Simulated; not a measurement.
**Al3Ru2: band-structure calculation**

System: Al3Ru2 (P6₃/m, 10 atoms in the cell).
Method: DFT PBE, scalar-relativistic, plane waves, PAW, no spin polarisation.

The structure was made by a generator, so it may or may not be a known phase. Figures and captions count atoms from 1; the log counts them from 0 in places.

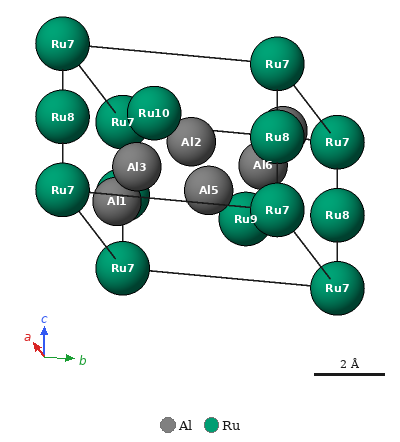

*The structure as given in the input (spheres-only view of the cell of the calculation, seen at an oblique angle; atoms are numbered from 1 in the order of the input).*

### Input
```yaml
crystal:
  lattice:
    - [6.3958433392, 0.0, 0.0]
    - [-3.1979216696, 5.5389628104, 0.0]
    - [0.0, 0.0, 4.5349334737]
  atoms:
    - { symbol: Al, position: [0.4095056747, 0.0882515736, 0.25] }
    - { symbol: Al, position: [0.3212541011, 0.4095056747, 0.75] }
    - { symbol: Al, position: [0.9117484264, 0.3212541011, 0.25] }
    - { symbol: Al, position: [0.5904943253, 0.9117484264, 0.75] }
    - { symbol: Al, position: [0.6787458989, 0.5904943253, 0.25] }
    - { symbol: Al, position: [0.0882515736, 0.6787458989, 0.75] }
    - { symbol: Ru, position: [0.0, 0.0, 0.0] }
    - { symbol: Ru, position: [0.0, 0.0, 0.5] }
    - { symbol: Ru, position: [0.3333333333, 0.6666666667, 0.25] }
    - { symbol: Ru, position: [0.6666666667, 0.3333333333, 0.75] }
basis:
  ecutwfc: 420
kpoints:
  mp_grid: { grid: [6, 6, 8] }
  band_path:
    path:
      - [[0.0, 0.0, 0.0], [0.5, 0.0, 0.0], [0.33333333, 0.33333333, 0.0], [0.0, 0.0, 0.0], [0.0, 0.0, 0.5], [0.5, 0.0, 0.5], [0.33333333, 0.33333333, 0.5], [0.0, 0.0, 0.5]]
      - [[0.5, 0.0, 0.5], [0.5, 0.0, 0.0]]
      - [[0.33333333, 0.33333333, 0.5], [0.33333333, 0.33333333, 0.0]]
    npoints: 14
hamiltonian:
  xc: pbe
scf:
  occupations: { method: gaussian, width: 0.1 }
  n_extra_bands: 25
output:
  forces: true
  stress: true
  eigenvalues: true
  populations: true
  dos: { projected: true, de: 0.02, nscf_kmesh: { grid: [8, 8, 10] } }
  bader: true
  write_density: true
  write_potential: true
  elf: true
  volumetric_format: npy
```

Run on 1 thread of Intel Xeon @ 2.50GHz (Skylake/Cascade Lake), 189 GiB of memory available, shared host.

Run as:
```bash
dft run input.yaml --threads 1 --pin off --max-ram 2560MiB --backend cpu --events-out ev --progress --plain --runs-dir out
```

### What the program printed
```
scf.n_extra_bands = 25 over 41 filled bands (N_el = 82.0): the run solves 66 bands
Engine: dft, x86_64-unknown-linux-gnu
Pseudopotentials: kind: paw
Pseudopotential: Al, paw, valence charge 3, recommended cutoff 420 eV (normal), Al.paw
Pseudopotential: Ru, paw, valence charge 16, recommended cutoff 420 eV (normal), Ru.paw
Functional definition: PBE
  parameter kappa = 0.804
  parameter beta = 0.06672455060314922
  exchange = pbe_x(kappa = kappa, mu = beta*pi^2/3)
  correlation = pbe_c(beta = beta)
Crystal: 10 atoms, lattice volume = 160.656 Å³
Basis set: ecut = 420 eV, 3147 PW (Γ), exchange–correlation on 90×90×64 points (8 copies of the dense FFT grid, shifted against one another)
Bands: 66, of which v1, the nominal top of the filled ones, is band 41 counted from 1 (40 counted from 0)
Symmetry: 12 space group operations
Space group: P63/m (ITA 176), of the structure as read, at distance tolerance 5.4e-5 Å
k-points: 40 of 288
Non-local potential: Al, projectors of the file, l = 0: 2, l = 1: 2, l = 2: 1
Non-local potential: Ru, projectors of the file, l = 0: 3, l = 1: 2, l = 2: 2, l = 3: 1
PAW form: soft (Blöchl's): semilocal exchange-correlation on the pseudo side does not see the compensation charge
PAW one-centre angular grid: Al, 110 points (default); XC on 64 Gauss nodes
PAW one-centre angular grid: Ru, 590 points (default); XC on 64 Gauss nodes
Initial density: superposition of atomic densities (neutral atoms: chi_scale 0, normalization atom), corrected by the library's trained network
Initial wavefunctions: pseudopotential atomic-orbital guess
Functional: x = pbe(κ = 0.804, μ = 0.2195149727645171), c = pbe(β = 0.06672455060314922)
SCF iter   1: F=—  HF=-26740.237270 eV  |F-HF|=—  |Δ(HF+E_count)|=         —  Δρ=7.87e-3  dr2=1.88e-1  ethr=1.77e-3  ⟨swp⟩=5.4  Hψ=10714  notcnv=0  defer=364
preconditioner: auto → Kerker (q_TF=auto, 2.439 Å⁻¹)  [metal: Δε(μ)=0.033 eV  Ē_g=8.492 eV  σ=0.100 eV  W_gap=0.18  n_scr=44 (ndim 8)  ℏωp=20.7 eV  f_vac=0.000  D(μ)=6.05/eV (n_scr^D=44)]
SCF iter   2: F=—  HF=-26740.220212 eV  |F-HF|=—  |Δ(HF+E_count)|=   1.71e-2  Δρ=3.88e-3  dr2=4.98e-2  ethr=2.29e-4  ⟨swp⟩=1.0  Hψ=3040  notcnv=0  defer=395
SCF iter   3: F=—  HF=-26740.213437 eV  |F-HF|=—  |Δ(HF+E_count)|=   6.77e-3  Δρ=6.97e-4  dr2=1.80e-3  ethr=6.07e-5  ⟨swp⟩=1.6  Hψ=2236  notcnv=0  defer=395
SCF iter   4: F=—  HF=-26740.213088 eV  |F-HF|=—  |Δ(HF+E_count)|=   3.49e-4  Δρ=1.31e-4  dr2=3.35e-5  ethr=2.19e-6  ⟨swp⟩=2.1  Hψ=2783  notcnv=0  defer=395
SCF iter   5: F=—  HF=-26740.213257 eV  |F-HF|=—  |Δ(HF+E_count)|=   1.69e-4  Δρ=3.31e-5  dr2=2.01e-6  ethr=4.08e-8  ⟨swp⟩=2.4  Hψ=3418  notcnv=0  defer=395
SCF iter   6: F=—  HF=-26740.213256 eV  |F-HF|=—  |Δ(HF+E_count)|=   4.85e-7  Δρ=7.00e-6  dr2=1.32e-7  ethr=2.45e-9  ⟨swp⟩=2.1  Hψ=2911  notcnv=0  defer=395
SCF iter   7: F=-26740.213256 eV  HF=-26740.213256 eV  |F-HF|=4.62e-10  |Δ(HF+E_count)|=   2.29e-8  Δρ=1.38e-6  dr2=3.03e-9  ethr=1.22e-10  ⟨swp⟩=15.6  Hψ=18901  notcnv=0
SCF 1 converged in 7 iterations: F = -26740.213256 eV  dr2 = 3.03e-9
  greatest PAW one-centre occupation: 0.999 electrons in one spin orbital (limit 2), on the Ru atom at site 9 (counted from 0), in its partial waves of l = 0
NSCF: frozen V_eff on 129 k-points
NSCF: frozen V_eff on 72 k-points
SCF converged after 7 iterations
Free energy (F): -26740.213256 eV
Harris-Foulkes:  -26740.213256 eV  (|F-HF|=4.62e-10)
Internal energy: -26740.181550 eV  (E = F + TS)
E sigma→0 (E₀):  -26740.197403 eV
Entropy (-TS):   -0.031706 eV (-3.171 meV/atom)
Fermi energy:    12.289129 eV
--- Per-component energies (eV) ---
  E_band       = -744.606148
  E_kinetic    = 2211.098444
  E_local      = -9214.047514  (includes V_loc(G=0)·N_el)
  E_nonlocal   = 1442.396259
  E_hartree    = 3432.775174
  E_xc         = -1001.816726
  E_vxc        = -1132.107950  (∫ρ·V_xc dr)
  E_paw        = -16652.426197  (= ΣΔE_a)
  E_vpaw       = -917.495967  (= ΣTr[D̂ρ^β])
  E_aug_tail   = -0.000728  (compensation charges beyond the density's cutoff)
  E_ewald      = -6958.160262
  E_smearing   = -0.031706  (= −TS)
  E_closure    = -0.000000  (closes the sum)
  Σ components = -26740.213256   (vs F -26740.213256, Δ=0.00e0)
--- Forces (eV/Å), atoms counted from 1 ---
  atom   1  Al     0.00116128     0.00282018     0.00000000
  atom   2  Al    -0.00186171     0.00241578     0.00000000
  atom   3  Al    -0.00302298    -0.00040439     0.00000000
  atom   4  Al    -0.00116128    -0.00282018     0.00000000
  atom   5  Al     0.00186171    -0.00241578     0.00000000
  atom   6  Al     0.00302298     0.00040439     0.00000000
  atom   7  Ru     0.00000000    -0.00000000     0.00000000
  atom   8  Ru     0.00000000    -0.00000000     0.00000000
  atom   9  Ru     0.00000000     0.00000000     0.00000000
  atom  10  Ru    -0.00000000    -0.00000000     0.00000000
  max |Σ_I F_I| component: 4.48e-18 eV/Å
--- Stress (GPa, compression-positive) ---
       -0.017911       0.000000      -0.000000
       -0.000000      -0.017911      -0.000000
       -0.000000      -0.000000       0.027093
  P = ⅓ Tr σ = -0.0029 GPa (-0.029 kbar)
--- Band table (eV; the first three rows and the last of 40) ---
  k-point 0: bands = ["-60.4934", "-60.0919", "-59.4766", "-59.4765", "-32.0145", "-30.3041", "-30.3041", "-29.9875", "-29.9875", "-29.5855", "-29.5407", "-29.5391", "-29.5368", "-29.5368", "-29.5343", "-29.5343", "2.7220", "6.3271", "6.3565", "6.3795", "6.3795", "7.3014", "7.3014", "7.5261", "7.5261", "8.3755", "9.3833", "9.3870", "9.3870", "9.6320", "9.6320", "10.1145", "10.5725", "10.5725", "10.8323", "11.5161", "11.5161", "11.6939", "11.6939", "11.9967", "11.9967", "13.3788", "13.7219", "13.8237", "13.8237", "14.7844", "14.7844", "14.8997", "15.7837", "15.7837", "16.6265", "17.0868", "17.0868", "17.2164", "17.6289", "17.6289", "17.6431", "17.6441", "17.6441", "20.7975", "20.7975", "21.3268", "21.7458", "21.9480", "22.5447", "22.8735"]
  k-point 1: bands = ["-60.4786", "-60.1077", "-59.4766", "-59.4765", "-31.9293", "-30.2923", "-30.2923", "-29.9999", "-29.9999", "-29.6867", "-29.5408", "-29.5394", "-29.5367", "-29.5367", "-29.5343", "-29.5343", "2.8435", "6.3348", "6.4443", "6.4443", "6.6453", "7.4056", "7.4056", "7.5298", "7.5298", "8.4845", "8.7081", "9.2971", "9.2971", "9.6519", "9.6519", "10.6032", "10.6032", "10.6429", "10.8748", "11.4059", "11.4059", "11.6226", "11.6226", "12.0037", "12.0037", "13.2061", "13.5354", "13.5354", "13.6562", "13.9010", "14.8025", "14.8025", "15.2219", "15.2219", "16.7079", "17.2400", "17.2400", "17.5436", "17.8403", "17.8403", "18.1765", "18.6169", "18.6169", "20.8256", "20.8256", "21.3158", "21.4421", "21.9808", "22.4045", "22.4045"]
  k-point 2: bands = ["-60.4362", "-60.1524", "-59.4766", "-59.4765", "-31.6842", "-30.2588", "-30.2588", "-30.0349", "-30.0349", "-29.9704", "-29.5412", "-29.5401", "-29.5364", "-29.5364", "-29.5346", "-29.5346", "3.2011", "6.1079", "6.6236", "6.6236", "7.4820", "7.5089", "7.5089", "7.7056", "7.7056", "8.2018", "8.7972", "9.0883", "9.0883", "9.7139", "9.7139", "10.7074", "10.7074", "10.9915", "11.0015", "11.0863", "11.0863", "11.4407", "11.4407", "11.9840", "11.9840", "12.3810", "12.4102", "12.9302", "12.9302", "13.4643", "14.5917", "14.5917", "14.6845", "14.6845", "16.9843", "17.6464", "17.6464", "17.7260", "18.9864", "18.9864", "19.3661", "19.7974", "19.7974", "20.4680", "20.9166", "20.9166", "20.9756", "21.9701", "21.9701", "22.9964"]
  k-point 39: bands = ["-60.2960", "-60.2960", "-59.4765", "-59.4765", "-30.8542", "-30.8542", "-30.1479", "-30.1479", "-30.1479", "-30.1479", "-29.5417", "-29.5417", "-29.5354", "-29.5354", "-29.5351", "-29.5351", "5.4019", "5.4019", "6.1568", "6.1568", "6.4308", "6.4308", "8.7269", "8.7269", "8.7557", "8.7557", "9.1011", "9.1011", "9.8222", "9.8222", "9.8343", "9.8343", "10.3327", "10.3327", "10.6321", "10.6321", "10.9727", "10.9727", "11.2716", "11.2716", "11.3978", "11.3978", "12.5022", "12.5022", "13.5976", "13.5976", "14.3786", "14.3786", "16.6564", "16.6564", "16.9084", "16.9084", "17.4093", "17.4093", "18.4540", "18.4540", "19.1005", "19.1005", "19.5712", "19.5712", "21.0630", "21.0630", "21.7712", "21.7712", "22.1152", "22.1152"]
--- Löwdin populations: 10 sites ---
  site symbol       q [e]
     0     Al      2.8508
     1     Al      2.8508
     2     Al      2.8508
     3     Al      2.8508
     4     Al      2.8508
     5     Al      2.8508
     6     Ru     15.9962
     7     Ru     15.9962
     8     Ru     16.2360
     9     Ru     16.2360
  spilling = 0.005256 (of n_electrons = 82.000000)
--- Bader charges: 10 sites ---
  site symbol  charge [e]  shift [e]
     0     Al      1.4486     0.0019
     1     Al      1.4486     0.0019
     2     Al      1.4486     0.0019
     3     Al      1.4486     0.0019
     4     Al      1.4486     0.0019
     5     Al      1.4486     0.0019
     6     Ru     -1.5359     0.0037
     7     Ru     -1.5359     0.0037
     8     Ru     -2.8099     0.0019
     9     Ru     -2.8099     0.0019
  estimated error of the sums over rays = 4.6e-4 e
```

### File bader_charges.tsv
```
# site	symbol	x_ang	y_ang	z_ang	partial_charge_e	electrons	volume_ang3	relative_density_drop	shared_charge_e	partial_wave_shift_e
# quadrature_error_electrons = 4.6e-4
0	Al	2.3369	0.4888	1.1337	1.44858	11.55142	9.14	-	1.44858	0.00187
1	Al	0.7451	2.2682	3.4012	1.44859	11.55141	9.14	-	1.44859	0.00187
2	Al	4.8041	1.7794	1.1337	1.44856	11.55144	9.14	-	1.44856	0.00187
3	Al	0.8610	5.0501	3.4012	1.44858	11.55142	9.14	-	1.44858	0.00187
4	Al	2.4528	3.2707	1.1337	1.44858	11.55142	9.14	-	1.44858	0.00187
5	Al	-1.6061	3.7595	3.4012	1.44858	11.55142	9.14	-	1.44858	0.00187
6	Ru	0.0000	0.0000	0.0000	-1.53589	45.53589	23.12	-	-1.53589	0.00371
7	Ru	0.0000	0.0000	2.2675	-1.53585	45.53585	23.12	-	-1.53585	0.00371
8	Ru	0.0000	3.6926	1.1337	-2.80987	46.80987	29.79	-	-2.80987	0.00190
9	Ru	3.1979	1.8463	3.4012	-2.80986	46.80986	29.79	-	-2.80986	0.00190
```

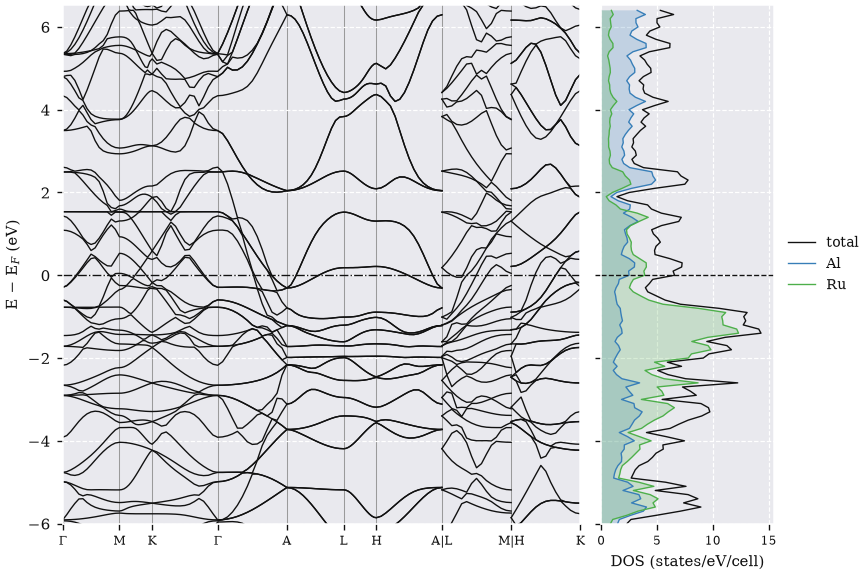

*Band structure along Γ–M–K–Γ–A–L–H–A|L–M|H–K and density of states (projected on Löwdin-orthogonalised atomic shells), with energies from the Fermi level.*

Bands cross the Fermi level: a metal at this level of theory.

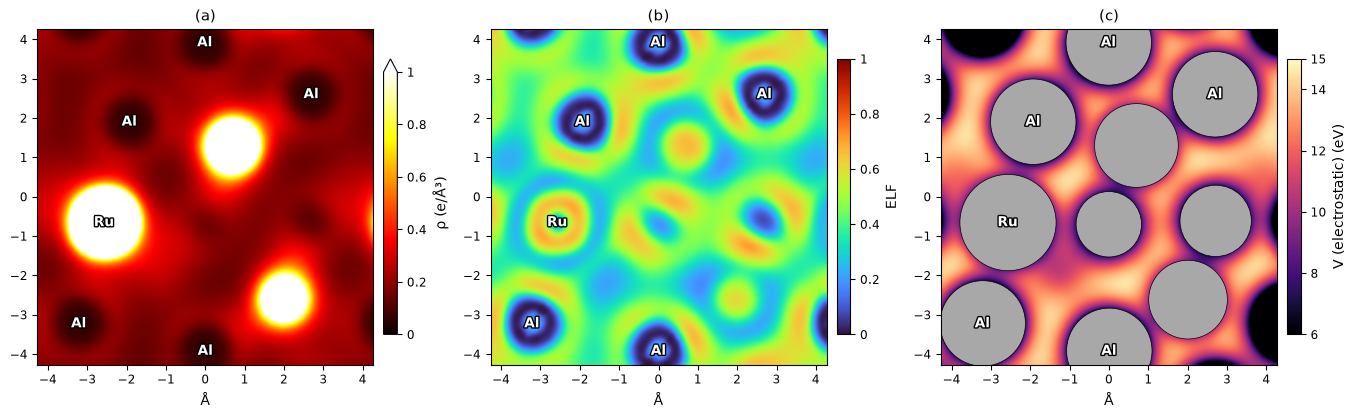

*(a) valence pseudo-density; (b) ELF; (c) electrostatic potential (local pseudopotential plus Hartree) felt by an electron on the (111) plane of the conventional cell. Grey discs, where drawn, cover atomic cores.*

Al–Al (2.78 Å): the density is about 0.19 e/Å³ at the midpoint; the ELF is about 0.55 at the midpoint; no localised pair between them. Al–Ru (2.64 Å): ρ at the midpoint is about 0.34 e/Å³; the ELF is about 0.40 at the midpoint; no localised pair between them. Away from the nuclei the density in this plane falls to 0.14 e/Å³ at its lowest. The strong features right at Ru lie inside the PAW spheres (semicore, d or f shells) and say nothing about bonding. Outside the cores the potential energy rises away from the atoms and is highest about 1.7 Å from the nearest atoms; outside the discs it spans about 8 eV, and its zero is arbitrary. Core electrons are frozen (PAW), so the fields are smoothed inside the atomic spheres.

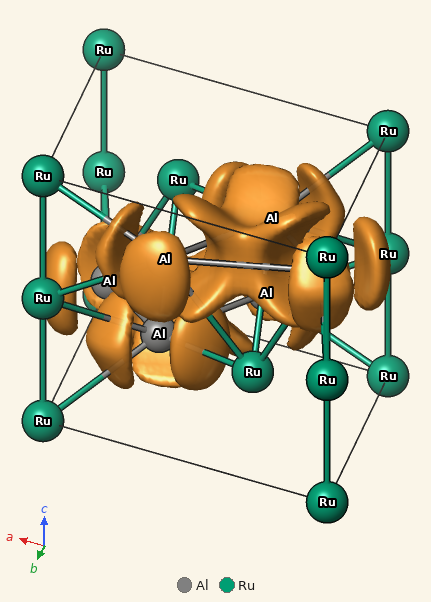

*Isosurface of the electron localisation function at 0.55 (orange), seen at an oblique angle. Only the valence region is drawn (cores and ρ < 0.01 e/Å³ removed). Sticks mark near contacts. The outline is the cell set on symmetry axes.*

Values along the shortest contacts: Ru–Ru (2.27 Å): the ELF is about 0.25 at the midpoint; no localised pair between them. Al–Ru (2.49 Å): the ELF is about 0.55 at the midpoint (no localised pair between them).

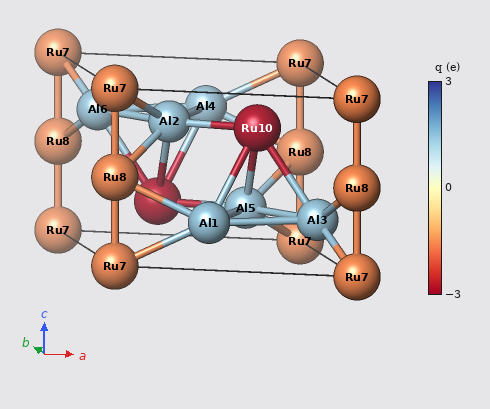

*Bader charges, as the colour of each atom (ball-and-stick view of the cell of the calculation, seen slightly off an axis; atoms are numbered from 1 in the order of the input).*

By element: Al +1.45 and Ru −2.81 to −1.54 e.

### Results in brief

```tsv
quantity	value
outcome	converged
space group (tolerance 0.01 Å)	P6₃/m (176)
electrons treated	82
free energy	−26740.2133 eV
Fermi energy	12.289 eV
gap on the k-point mesh	none (metallic)
pressure	0.00 GPa
largest force (length of the vector)	0.003 eV/Å
wall time	7 min
peak memory	0.96 GiB
```
